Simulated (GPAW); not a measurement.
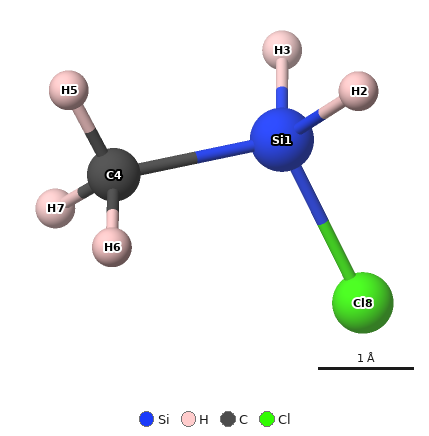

The input geometry (ball-and-stick view, seen at a tilt; atoms are numbered from 1 in the order of the input). Bond lengths as drawn: Cl–Si 2.02 Å, C–H 1.09 Å, C–Si 1.90 Å and H–Si 1.46 Å.

**Run report: CH5ClSi, molecular dynamics**

The run: molecular dynamics of CH5ClSi. Method and program: OLYP/dzp, dispersion D4, scalar-relativistic datasets (GPAW 26.7.0).

The geometry comes from this level: GFN2-xTB.

Log
```
DeprecationWarning: Use thermalize_momenta
FutureWarning: The implementation of `fixcm=True` in `Langevin` does not strictly sample the correct NVT distributions. The deviations are typically small for large systems but can be more pronounced for small systems. Use `fixcm=False` together with `ase.constraints.FixCom`. `fixcm` is deprecated since ASE 3.28.0 and will be removed in a future release.
  warnings.warn(msg, FutureWarning)
Time[ps]      Etot[eV]     Epot[eV]     Ekin[eV]    T[K]
0.0000         -33.5999     -33.7049       0.1050   101.6
0.0005         -33.5966     -33.7058       0.1092   105.6
0.0010         -33.5845     -33.7113       0.1268   122.6
0.0015         -33.5757     -33.7202       0.1445   139.7
0.0020         -33.5836     -33.7297       0.1461   141.3
0.0025         -33.5776     -33.7374       0.1598   154.5
0.0030         -33.5704     -33.7401       0.1698   164.2
0.0035         -33.5684     -33.7366       0.1682   162.7
0.0040         -33.5630     -33.7266       0.1637   158.3
0.0045         -33.5607     -33.7133       0.1526   147.6
0.0050         -33.5603     -33.6994       0.1391   134.5
0.0055         -33.5540     -33.6880       0.1341   129.6
0.0060         -33.5534     -33.6804       0.1270   122.8
0.0065         -33.5547     -33.6770       0.1223   118.2
0.0070         -33.5675     -33.6785       0.1109   107.3
0.0075         -33.5674     -33.6824       0.1150   111.2
0.0080         -33.5723     -33.6879       0.1156   111.8
0.0085         -33.5764     -33.6925       0.1161   112.2
0.0090         -33.5709     -33.6943       0.1234   119.3
0.0095         -33.5688     -33.6938       0.1250   120.9
0.0100         -33.5680     -33.6923       0.1242   120.1
```

Trajectory as extended XYZ (Å, eV, eV/Å), 21 frames, from step=0 to step=20
```
8
Properties=species:S:1:pos:R:3:forces:R:3 step=0 time_fs=0.0 energy=-33.70490 temperature=101.6
Si    7.2853    6.5992    7.1363   -0.4287   1.2873  -0.3070
H     7.2700    6.5631    8.5975    0.0449   0.0382   0.6981
H     8.6561    6.5450    6.6322    0.6974   0.0352  -0.1770
C     6.3896    8.1385    6.4888    0.4643  -0.8386   0.2839
H     6.8463    9.0463    6.8709    0.4326   0.6748   0.3398
H     5.3439    8.1451    6.7859   -0.7137  -0.0833   0.2793
H     6.4203    8.1878    5.4025    0.1090  -0.0744  -0.7226
Cl    6.3194    4.9537    6.4711   -0.5856  -1.0100  -0.4081
8
Properties=species:S:1:pos:R:3:forces:R:3 step=1 time_fs=0.5 energy=-33.70582 temperature=105.6
Si    7.2855    6.5997    7.1372   -0.5066   1.2626  -0.2409
H     7.2693    6.5622    8.6006    0.0609   0.0374   0.6512
H     8.6481    6.5421    6.6228    0.7707   0.0456  -0.1798
C     6.3891    8.1369    6.4885    0.5652  -0.6792   0.4284
H     6.8491    9.0511    6.8658    0.3675   0.5185   0.2684
H     5.3453    8.1491    6.7906   -0.7318  -0.0851   0.2658
H     6.4235    8.1755    5.4040    0.0785  -0.0281  -0.7948
Cl    6.3195    4.9540    6.4706   -0.5915  -1.0072  -0.4011
8
Properties=species:S:1:pos:R:3:forces:R:3 step=2 time_fs=1.0 energy=-33.71128 temperature=122.6
Si    7.2857    6.6004    7.1381   -0.5496   1.2220  -0.1611
H     7.2694    6.5605    8.6053    0.0762   0.0405   0.5735
H     8.6416    6.5386    6.6123    0.8048   0.0504  -0.1725
C     6.3887    8.1351    6.4881    0.6096  -0.4984   0.5137
H     6.8527    9.0562    6.8611    0.2860   0.3435   0.1855
H     5.3450    8.1517    6.7959   -0.6773  -0.0862   0.2305
H     6.4265    8.1626    5.4027    0.0303  -0.0222  -0.7705
Cl    6.3196    4.9544    6.4702   -0.5961  -0.9993  -0.3920
8
Properties=species:S:1:pos:R:3:forces:R:3 step=3 time_fs=1.5 energy=-33.72019 temperature=139.7
Si    7.2857    6.6014    7.1390   -0.5402   1.1641  -0.0836
H     7.2696    6.5579    8.6109    0.0914   0.0469   0.4805
H     8.6372    6.5338    6.6010    0.7947   0.0574  -0.1562
C     6.3885    8.1332    6.4876    0.6268  -0.3001   0.5346
H     6.8577    9.0618    6.8562    0.1794   0.1412   0.0978
H     5.3435    8.1529    6.8016   -0.5734  -0.0819   0.1779
H     6.4300    8.1485    5.3992   -0.0082  -0.0199  -0.6570
Cl    6.3194    4.9547    6.4698   -0.6009  -0.9881  -0.3822
8
Properties=species:S:1:pos:R:3:forces:R:3 step=4 time_fs=2.0 energy=-33.72973 temperature=141.3
Si    7.2856    6.6023    7.1399   -0.4791   1.1033  -0.0144
H     7.2702    6.5552    8.6172    0.1078   0.0507   0.3880
H     8.6354    6.5292    6.5895    0.7358   0.0706  -0.1202
C     6.3883    8.1312    6.4874    0.6334  -0.0973   0.4674
H     6.8633    9.0679    6.8515    0.0633  -0.0700   0.0037
H     5.3412    8.1534    6.8073   -0.4431  -0.0780   0.1107
H     6.4340    8.1341    5.3933   -0.0530   0.0095  -0.4447
Cl    6.3193    4.9550    6.4695   -0.6049  -0.9764  -0.3719
8
Properties=species:S:1:pos:R:3:forces:R:3 step=5 time_fs=2.5 energy=-33.73742 temperature=154.5
Si    7.2855    6.6034    7.1409   -0.3640   1.0357   0.0416
H     7.2707    6.5532    8.6244    0.1248   0.0571   0.2822
H     8.6369    6.5256    6.5774    0.6281   0.0874  -0.0593
C     6.3878    8.1293    6.4873    0.6159   0.0821   0.3403
H     6.8694    9.0731    6.8468   -0.0438  -0.2577  -0.0785
H     5.3379    8.1545    6.8127   -0.2952  -0.0761   0.0393
H     6.4376    8.1197    5.3858   -0.0967   0.0392  -0.1852
Cl    6.3192    4.9553    6.4691   -0.6058  -0.9626  -0.3602
8
Properties=species:S:1:pos:R:3:forces:R:3 step=6 time_fs=3.0 energy=-33.74013 temperature=164.2
Si    7.2853    6.6045    7.1419   -0.2158   0.9630   0.0726
H     7.2718    6.5513    8.6313    0.1398   0.0639   0.1772
H     8.6401    6.5215    6.5640    0.4909   0.1114   0.0133
C     6.3875    8.1275    6.4874    0.5716   0.2317   0.1741
H     6.8761    9.0775    6.8407   -0.1347  -0.4093  -0.1467
H     5.3339    8.1556    6.8174   -0.1335  -0.0709  -0.0321
H     6.4403    8.1051    5.3775   -0.1344   0.0627   0.0834
Cl    6.3190    4.9556    6.4687   -0.6069  -0.9483  -0.3474
8
Properties=species:S:1:pos:R:3:forces:R:3 step=7 time_fs=3.5 energy=-33.73656 temperature=162.7
Si    7.2851    6.6055    7.1429   -0.0577   0.8913   0.0841
H     7.2728    6.5488    8.6378    0.1537   0.0707   0.0866
H     8.6444    6.5178    6.5502    0.3395   0.1401   0.1137
C     6.3872    8.1258    6.4876    0.5179   0.3443  -0.0278
H     6.8824    9.0809    6.8336   -0.2066  -0.5230  -0.1899
H     5.3297    8.1566    6.8214    0.0265  -0.0657  -0.1020
H     6.4429    8.0906    5.3685   -0.1776   0.0949   0.3739
Cl    6.3189    4.9559    6.4684   -0.6075  -0.9343  -0.3354
8
Properties=species:S:1:pos:R:3:forces:R:3 step=8 time_fs=4.0 energy=-33.72665 temperature=158.3
Si    7.2851    6.6066    7.1441    0.0956   0.8170   0.0884
H     7.2738    6.5458    8.6442    0.1643   0.0801  -0.0030
H     8.6491    6.5142    6.5367    0.1871   0.1648   0.2045
C     6.3868    8.1240    6.4879    0.4600   0.4184  -0.2298
H     6.8882    9.0829    6.8258   -0.2609  -0.5990  -0.2160
H     5.3258    8.1579    6.8252    0.1738  -0.0664  -0.1660
H     6.4455    8.0760    5.3597   -0.2185   0.1409   0.6504
Cl    6.3188    4.9563    6.4681   -0.6072  -0.9200  -0.3239
8
Properties=species:S:1:pos:R:3:forces:R:3 step=9 time_fs=4.5 energy=-33.71330 temperature=147.6
Si    7.2850    6.6076    7.1453    0.2380   0.7419   0.0812
H     7.2749    6.5427    8.6501    0.1742   0.0871  -0.0817
H     8.6538    6.5110    6.5237    0.0439   0.1869   0.2926
C     6.3866    8.1222    6.4879    0.4057   0.4681  -0.3776
H     6.8939    9.0838    6.8174   -0.3077  -0.6550  -0.2259
H     5.3224    8.1586    6.8287    0.2964  -0.0625  -0.2178
H     6.4480    8.0620    5.3530   -0.2475   0.1818   0.8542
Cl    6.3185    4.9566    6.4677   -0.6047  -0.9029  -0.3114
8
Properties=species:S:1:pos:R:3:forces:R:3 step=10 time_fs=5.0 energy=-33.69940 temperature=134.5
Si    7.2851    6.6087    7.1465    0.3747   0.6641   0.0662
H     7.2771    6.5402    8.6556    0.1824   0.0912  -0.1511
H     8.6590    6.5084    6.5111   -0.0897   0.2010   0.3794
C     6.3866    8.1204    6.4878    0.3397   0.4918  -0.4752
H     6.8997    9.0833    6.8084   -0.3390  -0.6753  -0.2274
H     5.3195    8.1596    6.8316    0.4070  -0.0572  -0.2617
H     6.4499    8.0485    5.3484   -0.2760   0.2117   0.9834
Cl    6.3181    4.9569    6.4672   -0.5993  -0.8826  -0.2970
8
Properties=species:S:1:pos:R:3:forces:R:3 step=11 time_fs=5.5 energy=-33.68803 temperature=129.6
Si    7.2852    6.6098    7.1478    0.4982   0.5872   0.0301
H     7.2798    6.5377    8.6596    0.1868   0.0971  -0.1990
H     8.6638    6.5062    6.4988   -0.2085   0.2226   0.4559
C     6.3868    8.1187    6.4875    0.2455   0.4686  -0.5221
H     6.9050    9.0806    6.7988   -0.3378  -0.6382  -0.2126
H     5.3168    8.1609    6.8339    0.5123  -0.0513  -0.2991
H     6.4510    8.0356    5.3465   -0.2978   0.2330   1.0345
Cl    6.3177    4.9572    6.4669   -0.5924  -0.8607  -0.2815
8
Properties=species:S:1:pos:R:3:forces:R:3 step=12 time_fs=6.0 energy=-33.68037 temperature=122.8
Si    7.2854    6.6109    7.1491    0.5956   0.5120  -0.0085
H     7.2830    6.5350    8.6628    0.1890   0.1028  -0.2343
H     8.6677    6.5041    6.4879   -0.3055   0.2405   0.5169
C     6.3871    8.1172    6.4869    0.1454   0.4069  -0.5098
H     6.9105    9.0762    6.7889   -0.3228  -0.5685  -0.1933
H     5.3148    8.1623    6.8360    0.6043  -0.0440  -0.3299
H     6.4511    8.0228    5.3473   -0.3092   0.2413   1.0152
Cl    6.3173    4.9573    6.4664   -0.5834  -0.8363  -0.2654
8
Properties=species:S:1:pos:R:3:forces:R:3 step=13 time_fs=6.5 energy=-33.67700 temperature=118.2
Si    7.2856    6.6120    7.1503    0.6699   0.4379  -0.0318
H     7.2869    6.5306    8.6660    0.1942   0.1110  -0.2670
H     8.6706    6.5027    6.4787   -0.3822   0.2507   0.5654
C     6.3875    8.1161    6.4863    0.0653   0.3112  -0.4548
H     6.9155    9.0707    6.7790   -0.2934  -0.4793  -0.1650
H     5.3143    8.1631    6.8375    0.6521  -0.0343  -0.3441
H     6.4504    8.0101    5.3507   -0.3106   0.2522   0.9362
Cl    6.3167    4.9575    6.4659   -0.5739  -0.8116  -0.2518
8
Properties=species:S:1:pos:R:3:forces:R:3 step=14 time_fs=7.0 energy=-33.67848 temperature=107.3
Si    7.2859    6.6132    7.1514    0.7209   0.3652  -0.0548
H     7.2913    6.5267    8.6679    0.1960   0.1212  -0.2816
H     8.6727    6.5021    6.4721   -0.4357   0.2570   0.5974
C     6.3880    8.1148    6.4854    0.0039   0.2000  -0.3590
H     6.9201    9.0640    6.7691   -0.2507  -0.3601  -0.1226
H     5.3155    8.1638    6.8386    0.6589  -0.0250  -0.3444
H     6.4498    7.9984    5.3562   -0.3122   0.2560   0.7873
Cl    6.3161    4.9576    6.4656   -0.5618  -0.7851  -0.2381
8
Properties=species:S:1:pos:R:3:forces:R:3 step=15 time_fs=7.5 energy=-33.68243 temperature=111.2
Si    7.2864    6.6143    7.1524    0.7592   0.2967  -0.0756
H     7.2965    6.5246    8.6693    0.1918   0.1269  -0.2887
H     8.6747    6.5016    6.4677   -0.4775   0.2637   0.6205
C     6.3887    8.1134    6.4844   -0.0422   0.1090  -0.2052
H     6.9250    9.0572    6.7592   -0.1947  -0.2318  -0.0745
H     5.3178    8.1662    6.8392    0.6413  -0.0190  -0.3330
H     6.4487    7.9882    5.3639   -0.3106   0.2531   0.5688
Cl    6.3153    4.9576    6.4653   -0.5469  -0.7567  -0.2221
8
Properties=species:S:1:pos:R:3:forces:R:3 step=16 time_fs=8.0 energy=-33.68791 temperature=111.8
Si    7.2867    6.6154    7.1534    0.7778   0.2384  -0.0862
H     7.3017    6.5239    8.6703    0.1855   0.1281  -0.2921
H     8.6750    6.5022    6.4649   -0.4940   0.2666   0.6298
C     6.3893    8.1121    6.4834   -0.0639   0.0176  -0.0015
H     6.9299    9.0502    6.7485   -0.1394  -0.0925  -0.0263
H     5.3218    8.1687    6.8399    0.5848  -0.0115  -0.3071
H     6.4462    7.9791    5.3735   -0.3030   0.2322   0.2786
Cl    6.3145    4.9577    6.4650   -0.5311  -0.7306  -0.2059
8
Properties=species:S:1:pos:R:3:forces:R:3 step=17 time_fs=8.5 energy=-33.69250 temperature=112.2
Si    7.2871    6.6165    7.1541    0.7653   0.1869  -0.0769
H     7.3070    6.5239    8.6711    0.1786   0.1271  -0.2953
H     8.6730    6.5028    6.4643   -0.4758   0.2656   0.6209
C     6.3901    8.1107    6.4823   -0.1001  -0.0862   0.2281
H     6.9335    9.0430    6.7378   -0.0653   0.0694   0.0284
H     5.3263    8.1706    6.8409    0.5204  -0.0067  -0.2771
H     6.4425    7.9702    5.3836   -0.2908   0.2056  -0.0319
Cl    6.3137    4.9577    6.4646   -0.5169  -0.7046  -0.1904
8
Properties=species:S:1:pos:R:3:forces:R:3 step=18 time_fs=9.0 energy=-33.69434 temperature=119.3
Si    7.2875    6.6175    7.1550    0.7418   0.1323  -0.0620
H     7.3131    6.5243    8.6716    0.1689   0.1275  -0.2955
H     8.6699    6.5035    6.4651   -0.4412   0.2635   0.6012
C     6.3910    8.1090    6.4813   -0.1055  -0.1748   0.4743
H     6.9371    9.0358    6.7278    0.0100   0.2204   0.0773
H     5.3318    8.1726    6.8414    0.4223  -0.0015  -0.2334
H     6.4388    7.9617    5.3939   -0.2762   0.1707  -0.3732
Cl    6.3128    4.9577    6.4644   -0.5027  -0.6792  -0.1744
8
Properties=species:S:1:pos:R:3:forces:R:3 step=19 time_fs=9.5 energy=-33.69377 temperature=120.9
Si    7.2878    6.6187    7.1557    0.7155   0.0798  -0.0437
H     7.3206    6.5255    8.6716    0.1557   0.1277  -0.2917
H     8.6664    6.5048    6.4674   -0.3966   0.2591   0.5721
C     6.3918    8.1072    6.4803   -0.0560  -0.2254   0.7220
H     6.9409    9.0296    6.7188    0.0695   0.3262   0.1016
H     5.3388    8.1748    6.8414    0.2763   0.0080  -0.1711
H     6.4347    7.9535    5.4036   -0.2567   0.1142  -0.7351
Cl    6.3121    4.9578    6.4640   -0.4880  -0.6541  -0.1579
8
Properties=species:S:1:pos:R:3:forces:R:3 step=20 time_fs=10.0 energy=-33.69226 temperature=120.1
Si    7.2881    6.6198    7.1565    0.6695   0.0347  -0.0231
H     7.3288    6.5267    8.6711    0.1385   0.1251  -0.2847
H     8.6615    6.5075    6.4706   -0.3344   0.2495   0.5332
C     6.3925    8.1052    6.4791    0.0491  -0.2389   0.9335
H     6.9448    9.0247    6.7099    0.1100   0.3942   0.1131
H     5.3466    8.1768    6.8408    0.0847   0.0189  -0.0938
H     6.4298    7.9456    5.4117   -0.2392   0.0563  -1.0544
Cl    6.3112    4.9578    6.4637   -0.4719  -0.6290  -0.1405
```

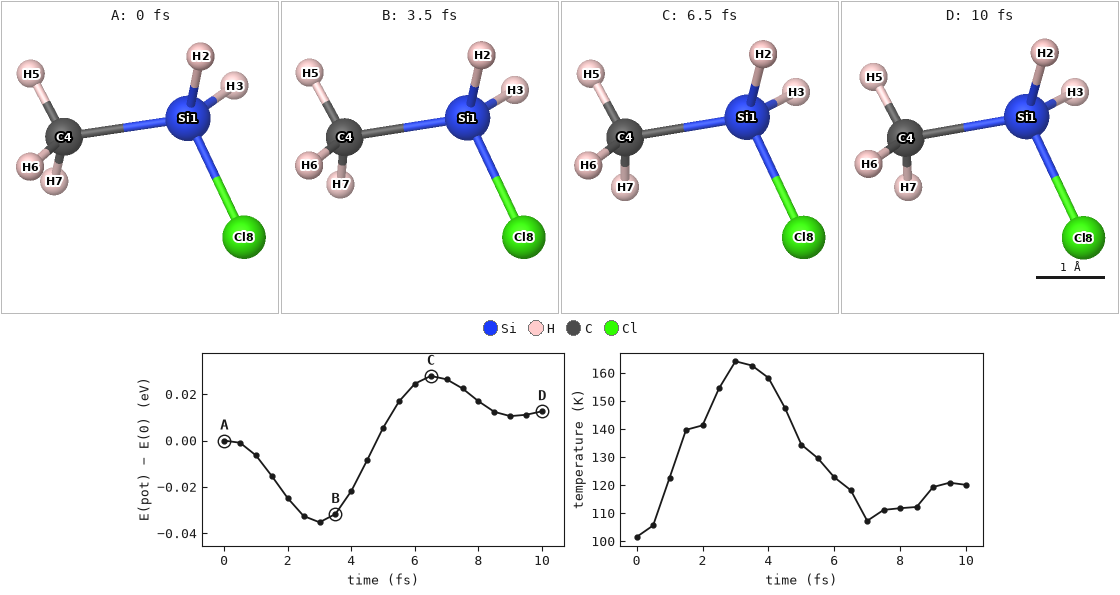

Frames of the molecular dynamics (ball-and-stick, seen at a tilt) above the curves, on which the letters mark them. The trajectory kept here has 21 frames over 10 fs. The temperature starts at 102 K, ranges from 102 to 164 K and averages 119 K over the second half. The potential energy ends 0.013 eV above its first value. After an unweighted best fit of the last frame on the first, the root-mean-square displacement is 0.10 Å, and H7 has moved furthest (0.17 Å).

This output came from the following input.

Input file (run_md.py)
```python
import numpy as np
from ase import Atoms, units
from ase.calculators.mixing import SumCalculator
from ase.md.langevin import Langevin
from ase.md.velocitydistribution import MaxwellBoltzmannDistribution, Stationary, ZeroRotation
from dftd4.ase import DFTD4
from gpaw import GPAW, setup_paths
from gpaw.atom.configurations import parameters
from gpaw.atom.generator import Generator

# Geometry
atoms = Atoms(['Si', 'H', 'H', 'C', 'H', 'H', 'H', 'Cl'],
    positions=[[  0.468960,  -0.673160,   0.338110],
               [  0.453620,  -0.709260,   1.799300],
               [  1.839750,  -0.727340,  -0.165900],
               [ -0.426760,   0.866180,  -0.309360],
               [  0.029950,   1.774000,   0.072730],
               [ -1.472500,   0.872760,  -0.012210],
               [ -0.396070,   0.915440,  -1.395600],
               [ -0.496950,  -2.318630,  -0.327070]])
atoms.set_cell([14.0, 14.0, 14.0])
atoms.center()

# Generate the setups first
for symbol in ['C', 'Cl', 'H', 'Si']:
    Generator(symbol, xcname='GGA_X_OPTX+GGA_C_LYP', scalarrel=True, nofiles=True, txt=None).run(**parameters[symbol])
setup_paths.insert(0, '.')

# GPAW settings
calc = GPAW(mode='lcao',
            basis='dzp',
            h=0.2,
            xc='GGA_X_OPTX+GGA_C_LYP',
            maxiter=120,
            poissonsolver={'name': 'MomentCorrectionPoissonSolver', 'poissonsolver': 'fast', 'moment_corrections': 4},
            symmetry='off',
            txt='run.txt')
atoms.calc = SumCalculator([DFTD4(method='OLYP'), calc])

rng = np.random.default_rng(920)
MaxwellBoltzmannDistribution(atoms, temperature_K=100, rng=rng)
Stationary(atoms)
ZeroRotation(atoms)
dyn = Langevin(atoms, timestep=0.5 * units.fs, temperature_K=100, friction=0.01 / units.fs, rng=rng, trajectory='md.traj', logfile='-')
dyn.run(20)
```

Run as:
```bash
python3 run_md.py
```

Results in brief

| quantity | value |
| --- | --- |
| outcome | finished |
| mean temperature over the second half | 119 K |
| trajectory | 21 frames kept, 10 fs |
| basis functions (step not recorded) | 64 |
| hardware | 1 thread of Intel Xeon (Granite Rapids), 12 GiB of memory available, shared host |
| wall time | 2 min |
| peak memory | 1.1 GiB |

Remarks

Further notes kept with the run: datasets made with stock radii, not tested. So short a trajectory is not equilibrated.
